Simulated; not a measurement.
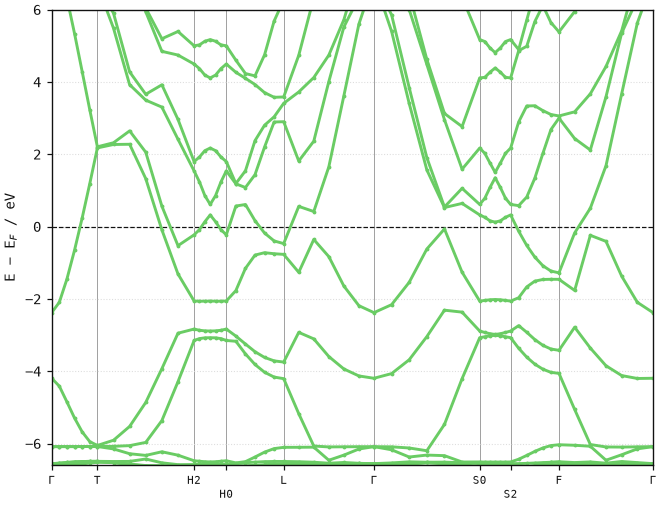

Band structure of ZnHg₂, space group R-3m, 3 atoms in the cell. Level of theory: DFT with PBE, PAW plane waves, no spin polarisation, 11×11×11 k mesh, 420 eV cutoff, Fermi-Dirac smearing of 0.1 eV. Energies are counted from the Fermi level. The path runs straight from each named point to the next. The path has few k points, so lines between them are rough.

A metal: bands cross the Fermi level along this path. At H2 the nearest levels lie 0.23 eV below and 1.54 eV above the Fermi level.

The structure was built from a prototype or by substitution, so it need not be a known phase. The atoms aren't at rest in this cell (largest force 1.2 eV/Å), so the relaxed material can differ. Spin-orbit coupling is left out, which matters for Hg.

The run behind this (3 atoms in its input) needed 26 s on one thread (processor not recorded). The program was a development build.
